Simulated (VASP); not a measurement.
MoN₂: geometry relaxation (part 1 of 3)

MoN₂ (R3m, 3 atoms in the cell), computed with Kohn-Sham DFT of a periodic cell, PBE with D3(BJ), VASP PAW PBE potentials, recommended, no spin polarisation (VASP 6.6.1).

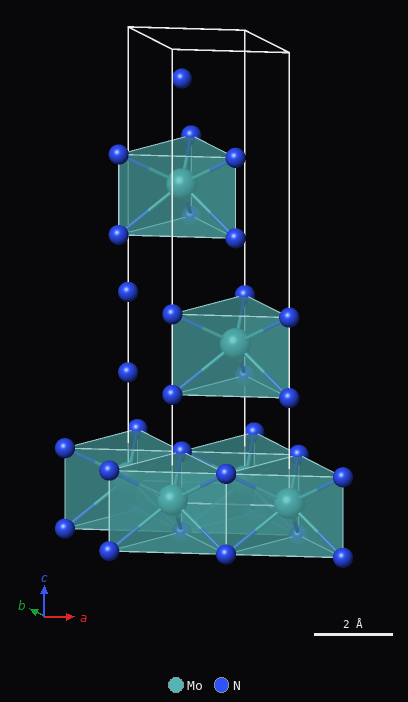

The starting structure (polyhedral view of the cell 3 times as large as that of the calculation, set on its symmetry axes, seen slightly off an axis; polyhedra are completed across the faces of the cell). An atom can appear more than once, as a periodic image.

INCAR:
```
PREC = Accurate
ENCUT = 520
EDIFF = 1E-7
ISMEAR = 0
SIGMA = 0.02
LREAL = False
LASPH = True
NELM = 80
ALGO = Fast
ISIF = 3
LWAVE = False
LCHARG = False
GGA = PE
IVDW = 12
IBRION = 2
NSW = 80
EDIFFG = -0.002
```

KPOINTS:
```
regular mesh
0
Gamma
  6 6 6
```

POSCAR:
```
MoN2                                    
1.0
    1.5193451945      0.8771943534      3.9776384674
   -1.5193451945      0.8771943534      3.9776384674
    0.0000000000     -1.7543887149      3.9776384670
  Mo              N             
     1     2
Direct
     0.0058953694165059    0.0058953694165059    0.0058953694158626
     0.2383157375991344    0.2383157375991344    0.2383157375989192
     0.4157888929843633    0.4157888929843633    0.4157888929852215
```

Run on 1 thread of Intel Xeon @ 2.50GHz (Skylake/Cascade Lake), 96 GiB of memory available, shared host.

Command:
```bash
cat potpaw_PBE.64/Mo_sv/POTCAR potpaw_PBE.64/N/POTCAR > POTCAR
mpirun -np 1 vasp_std > vasp.out
```

OSZICAR:
```
N       E                     dE             d eps       ncg     rms          rms(c)
DAV:   1     0.165538780893E+03    0.16554E+03   -0.14041E+04  1024   0.151E+03
DAV:   2    -0.277263985195E+02   -0.19327E+03   -0.19129E+03  1368   0.396E+02
DAV:   3    -0.327913027325E+02   -0.50649E+01   -0.49957E+01  1144   0.673E+01
DAV:   4    -0.328471688353E+02   -0.55866E-01   -0.55844E-01  1400   0.628E+00
DAV:   5    -0.328474561110E+02   -0.28728E-03   -0.28727E-03  1136   0.460E-01    0.406E+01
RMM:   6    -0.319425956050E+02    0.90486E+00   -0.53546E+01  1102   0.444E+01    0.178E+01
RMM:   7    -0.263118819230E+02    0.56307E+01   -0.93220E+00  1024   0.260E+01    0.842E+00
RMM:   8    -0.263121954591E+02   -0.31354E-03   -0.20161E+00  1051   0.754E+00    0.463E+00
RMM:   9    -0.262331790060E+02    0.79016E-01   -0.25897E-01  1057   0.375E+00    0.158E+00
RMM:  10    -0.262286989444E+02    0.44801E-02   -0.81434E-02  1106   0.179E+00    0.497E-01
RMM:  11    -0.262292900767E+02   -0.59113E-03   -0.16618E-02  1079   0.947E-01    0.350E-01
RMM:  12    -0.262288162847E+02    0.47379E-03   -0.48760E-03  1106   0.488E-01    0.115E-01
RMM:  13    -0.262288044670E+02    0.11818E-04   -0.70646E-04  1122   0.197E-01    0.206E-02
RMM:  14    -0.262288151494E+02   -0.10682E-04   -0.13258E-04  1150   0.779E-02    0.635E-03
RMM:  15    -0.262288169595E+02   -0.18101E-05   -0.18322E-05  1168   0.302E-02    0.242E-03
RMM:  16    -0.262288171766E+02   -0.21717E-06   -0.32891E-06  1102   0.128E-02    0.102E-03
RMM:  17    -0.262288173292E+02   -0.15254E-06   -0.45651E-07   760   0.580E-03    0.106E-03
RMM:  18    -0.262288173178E+02    0.11341E-07   -0.10726E-07   655   0.288E-03
   1 F= -.27131310E+02 E0= -.27130741E+02  d E =-.271313E+02
       N       E                     dE             d eps       ncg     rms          rms(c)
DAV:   1    -0.262320251355E+02   -0.32078E-02   -0.37373E-02  1392   0.214E+00    0.452E-01
RMM:   2    -0.262311531460E+02    0.87199E-03   -0.27677E-03  1026   0.496E-01    0.124E-01
RMM:   3    -0.262309578924E+02    0.19525E-03   -0.66763E-04  1032   0.202E-01    0.824E-02
RMM:   4    -0.262308862959E+02    0.71597E-04   -0.28527E-04  1028   0.165E-01    0.255E-02
RMM:   5    -0.262308880277E+02   -0.17318E-05   -0.51044E-05  1116   0.588E-02    0.237E-02
RMM:   6    -0.262308874851E+02    0.54264E-06   -0.74457E-06  1111   0.236E-02    0.438E-03
RMM:   7    -0.262308867277E+02    0.75738E-06   -0.24013E-06  1089   0.138E-02    0.979E-04
RMM:   8    -0.262308868306E+02   -0.10292E-06   -0.44377E-07   791   0.593E-03    0.760E-04
RMM:   9    -0.262308867965E+02    0.34178E-07   -0.77030E-08   641   0.222E-03
   2 F= -.27131295E+02 E0= -.27130721E+02  d E =0.149292E-04
       N       E                     dE             d eps       ncg     rms          rms(c)
DAV:   1    -0.262301394800E+02    0.74735E-03   -0.10985E-02  1088   0.116E+00    0.246E-01
RMM:   2    -0.262298802931E+02    0.25919E-03   -0.79474E-04  1027   0.269E-01    0.669E-02
RMM:   3    -0.262298258159E+02    0.54477E-04   -0.18941E-04  1029   0.109E-01    0.441E-02
RMM:   4    -0.262298049825E+02    0.20833E-04   -0.77856E-05  1026   0.878E-02    0.141E-02
RMM:   5    -0.262298061827E+02   -0.12002E-05   -0.11491E-05  1088   0.305E-02    0.129E-02
RMM:   6    -0.262298079209E+02   -0.17382E-05   -0.18366E-06  1099   0.121E-02    0.253E-03
RMM:   7    -0.262298083478E+02   -0.42691E-06   -0.66114E-07   911   0.723E-03    0.540E-04
RMM:   8    -0.262298083100E+02    0.37745E-07   -0.10462E-07   646   0.313E-03
   3 F= -.27131348E+02 E0= -.27130777E+02  d E =-.383873E-04
       N       E                     dE             d eps       ncg     rms          rms(c)
DAV:   1    -0.262298729851E+02   -0.64637E-04   -0.76927E-03  1024   0.912E-01    0.766E-02
RMM:   2    -0.262297995379E+02    0.73447E-04   -0.36390E-04  1059   0.154E-01    0.518E-02
RMM:   3    -0.262297565347E+02    0.43003E-04   -0.70129E-05  1026   0.795E-02    0.236E-02
RMM:   4    -0.262297491502E+02    0.73845E-05   -0.23140E-05  1031   0.421E-02    0.846E-03
RMM:   5    -0.262297492286E+02   -0.78458E-07   -0.34173E-06  1080   0.165E-02    0.219E-03
RMM:   6    -0.262297492886E+02   -0.60020E-07   -0.66952E-07   875   0.703E-03
   4 F= -.27131373E+02 E0= -.27130796E+02  d E =-.245586E-04
       N       E                     dE             d eps       ncg     rms          rms(c)
DAV:   1    -0.262297444511E+02    0.47775E-05   -0.34191E-05  1336   0.603E-02    0.524E-03
RMM:   2    -0.262297440818E+02    0.36931E-06   -0.17951E-06  1058   0.109E-02    0.365E-03
RMM:   3    -0.262297439316E+02    0.15023E-06   -0.33718E-07   755   0.567E-03    0.163E-03
RMM:   4    -0.262297439112E+02    0.20330E-07   -0.10178E-07   574   0.279E-03
   5 F= -.27131373E+02 E0= -.27130796E+02  d E =-.245501E-04
       N       E                     dE             d eps       ncg     rms          rms(c)
DAV:   1    -0.262297530337E+02   -0.91021E-05   -0.16102E-03  1024   0.422E-01    0.215E-02
RMM:   2    -0.262297472342E+02    0.57995E-05   -0.44231E-05  1044   0.643E-02    0.165E-02
RMM:   3    -0.262297447574E+02    0.24767E-05   -0.65340E-06  1038   0.262E-02    0.544E-03
RMM:   4    -0.262297441401E+02    0.61735E-06   -0.20570E-06  1046   0.128E-02    0.155E-03
RMM:   5    -0.262297441663E+02   -0.26238E-07   -0.34517E-07   771   0.516E-03
   6 F= -.27131377E+02 E0= -.27130800E+02  d E =-.418918E-05
       N       E                     dE             d eps       ncg     rms          rms(c)
DAV:   1    -0.262297451743E+02   -0.10342E-05   -0.47588E-04  1024   0.230E-01    0.117E-02
RMM:   2    -0.262297434119E+02    0.17624E-05   -0.13196E-05  1044   0.352E-02    0.901E-03
RMM:   3    -0.262297427473E+02    0.66456E-06   -0.19478E-06  1038   0.143E-02    0.297E-03
RMM:   4    -0.262297425624E+02    0.18493E-06   -0.61312E-07   922   0.698E-03    0.878E-04
RMM:   5    -0.262297425728E+02   -0.10485E-07   -0.90000E-08   618   0.275E-03
   7 F= -.27131378E+02 E0= -.27130801E+02  d E =-.476231E-05
       N       E                     dE             d eps       ncg     rms          rms(c)
DAV:   1    -0.262295210499E+02    0.22151E-03   -0.12088E-03  1024   0.344E-01    0.466E-02
RMM:   2    -0.262295065306E+02    0.14519E-04   -0.12605E-04  1053   0.931E-02    0.320E-02
RMM:   3    -0.262294909135E+02    0.15617E-04   -0.19435E-05  1024   0.407E-02    0.815E-03
RMM:   4    -0.262294899948E+02    0.91875E-06   -0.95692E-06  1025   0.260E-02    0.408E-03
RMM:   5    -0.262294901092E+02   -0.11448E-06   -0.97519E-07   996   0.107E-02    0.305E-03
RMM:   6    -0.262294903797E+02   -0.27051E-06   -0.21185E-07   690   0.370E-03    0.179E-03
RMM:   7    -0.262294904953E+02   -0.11554E-06   -0.93624E-08   600   0.240E-03    0.251E-04
RMM:   8    -0.262294904745E+02    0.20754E-07   -0.16626E-08   578   0.122E-03
   8 F= -.27131381E+02 E0= -.27130803E+02  d E =-.319819E-05
       N       E                     dE             d eps       ncg     rms          rms(c)
DAV:   1    -0.262292412282E+02    0.24927E-03   -0.15694E-03  1024   0.392E-01    0.532E-02
RMM:   2    -0.262292225696E+02    0.18659E-04   -0.16377E-04  1053   0.106E-01    0.365E-02
RMM:   3    -0.262292021296E+02    0.20440E-04   -0.25265E-05  1024   0.464E-02    0.928E-03
RMM:   4    -0.262292009030E+02    0.12266E-05   -0.12385E-05  1025   0.295E-02    0.463E-03
RMM:   5    -0.262292010308E+02   -0.12776E-06   -0.12588E-06  1036   0.122E-02    0.346E-03
RMM:   6    -0.262292013443E+02   -0.31352E-06   -0.27072E-07   714   0.422E-03    0.203E-03
RMM:   7    -0.262292014744E+02   -0.13007E-06   -0.12115E-07   608   0.272E-03    0.289E-04
RMM:   8    -0.262292014497E+02    0.24685E-07   -0.21082E-08   575   0.139E-03
   9 F= -.27131382E+02 E0= -.27130803E+02  d E =-.464769E-05
       N       E                     dE             d eps       ncg     rms          rms(c)
DAV:   1    -0.262291491966E+02    0.52278E-04   -0.99770E-04  1024   0.286E-01    0.223E-02
RMM:   2    -0.262291414002E+02    0.77964E-05   -0.42514E-05  1051   0.532E-02    0.229E-02
RMM:   3    -0.262291363963E+02    0.50038E-05   -0.73457E-06  1024   0.257E-02    0.729E-03
RMM:   4    -0.262291358398E+02    0.55651E-06   -0.30602E-06  1029   0.144E-02    0.244E-03
RMM:   5    -0.262291359004E+02   -0.60528E-07   -0.38191E-07   795   0.588E-03
  10 F= -.27131384E+02 E0= -.27130804E+02  d E =-.203312E-05
       N       E                     dE             d eps       ncg     rms          rms(c)
DAV:   1    -0.262291077025E+02    0.28137E-04   -0.21098E-04  1024   0.131E-01    0.103E-02
RMM:   2    -0.262291059190E+02    0.17835E-05   -0.86318E-06  1051   0.241E-02    0.104E-02
RMM:   3    -0.262291050294E+02    0.88964E-06   -0.15331E-06  1026   0.117E-02    0.343E-03
RMM:   4    -0.262291049245E+02    0.10488E-06   -0.64355E-07   898   0.661E-03    0.121E-03
RMM:   5    -0.262291049550E+02   -0.30476E-07   -0.76875E-08   605   0.264E-03
  11 F= -.27131384E+02 E0= -.27130804E+02  d E =-.229321E-05
```

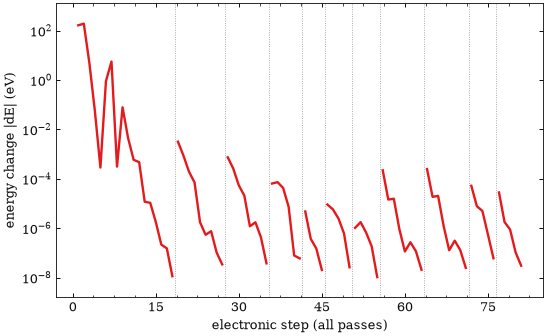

Convergence of the self-consistent field: energy change |dE| against the electronic step. Each stretch between dotted lines is the SCF of one geometry step of a relaxation. The 11 ionic steps take 4 to 18 electronic steps each. The density is held fixed in the first few steps, and dE rises again when its update begins.

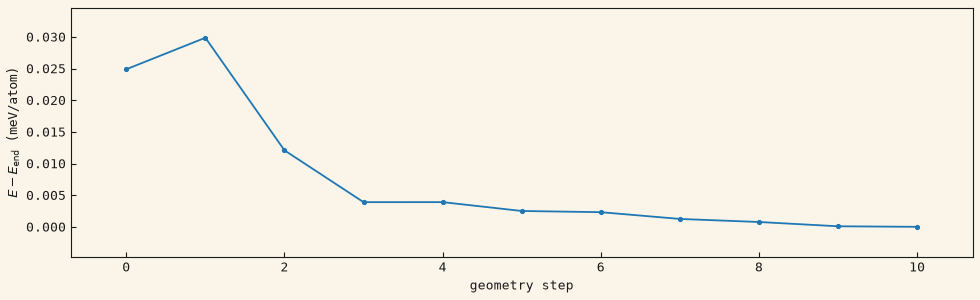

Progress of the relaxation, step by step (steps are counted from 0). Over 10 geometry steps the energy falls by next to nothing (0.0 meV per atom). Largest force component: 0.002 eV/Å at the start, 0.0001 eV/Å at the end. No atom moves by more than 0.005 Å relative to the cell. The space group stays R3m (No. 160). (Atoms are counted from 1 in the order of the input.)

Parts of OUTCAR:
```
PREC = Accurate
   ENCUT = 520
   EDIFF = 1E-7
   ISMEAR = 0
   LREAL = False
   LASPH = True
   NELM = 80
   ISIF = 3
   GGA = PE
   IVDW = 12
   IBRION = 2
   NSW = 80
   EDIFFG = -0.002
 IVDW          = 12
 VDW_S6        =  1.00000000  s6, scaling of the dipole-dipole dispersion
 VDW_S8        =  0.78750002  s8, scaling of the dipole-quadrupole dispersion
 VDW_A1        =  0.42890000  a1, scaling of the critical radii
 VDW_A2        =  4.44070005  a2, offset of the critical radii
 VDW_RADIUS    = 50.20216178  two-body interaction cutoff (in Angstroms)
 VDW_CNRADIUS  = 21.16708996  CN, coordination number cutoff (in Angstroms)

 ion  position               nearest neighbor table
   1  0.006  0.006  0.006-   3 1.98   3 1.98   3 1.98   2 2.13   2 2.13   2 2.13
   2  0.238  0.238  0.238-   1 2.13   1 2.13   1 2.13
   3  0.416  0.416  0.416-   1 1.98   1 1.98   1 1.98

  LATTYP: Found a trigonal (rhomboedric) cell.
 ALAT       =     4.3473540839
 COS(alpha) =     0.7557172053

  Lattice vectors:

 A1 = (   1.5193451945,   0.8771943534,   3.9776384674)
 A2 = (  -1.5193451945,   0.8771943534,   3.9776384674)
 A3 = (   0.0000000000,  -1.7543887149,   3.9776384670)

Analysis of symmetry for initial positions (statically):
=====================================================================
 Subroutine PRICEL returns:
 Original cell was already a primitive cell.

 Routine SETGRP: Setting up the symmetry group for a
 trigonal (rhombohedral) supercell.

 Subroutine GETGRP returns: Found  6 space group operations
 (whereof  6 operations were pure point group operations)
 out of a pool of 12 trial point group operations.

The static configuration has the point symmetry C_3v.

Analysis of symmetry for dynamics (positions and initial velocities):
=====================================================================
 Subroutine PRICEL returns:
 Original cell was already a primitive cell.

 Routine SETGRP: Setting up the symmetry group for a
 trigonal (rhombohedral) supercell.

 Subroutine GETGRP returns: Found  6 space group operations
 (whereof  6 operations were pure point group operations)
 out of a pool of 12 trial point group operations.

The dynamic configuration has the point symmetry C_3v.

 Subroutine INISYM returns: Found  6 space group operations
 (whereof  6 operations are pure point group operations),
 and found     1 'primitive' translations

----------------------------------------------------------------------------------------

                                     Primitive cell

  volume of cell :      31.8074

  direct lattice vectors                    reciprocal lattice vectors
     1.519345195  0.877194353  3.977638467     0.329089138  0.189999702  0.083801818
    -1.519345195  0.877194353  3.977638467    -0.329089138  0.189999702  0.083801818
     0.000000000 -1.754388715  3.977638467     0.000000000 -0.379999405  0.083801817

  length of vectors
     4.347354084  4.347354084  4.347354085     0.389130174  0.389130174  0.389130174

  position of ions in fractional coordinates (direct lattice)
     0.005895369  0.005895369  0.005895369
     0.238315738  0.238315738  0.238315738
     0.415788893  0.415788893  0.415788893

  ion indices of the primitive-cell ions
   primitive index   ion index
                 1           1
                 2           2
                 3           3

----------------------------------------------------------------------------------------

 KPOINTS: regular mesh
```

The PBE+D3(BJ) cell relaxation behind this (3 atoms in its input) took 2.1 min of wall time on one MPI rank of Intel Xeon Platinum 8259CL (Skylake/Cascade Lake). The machine was shared, so the time is rough.
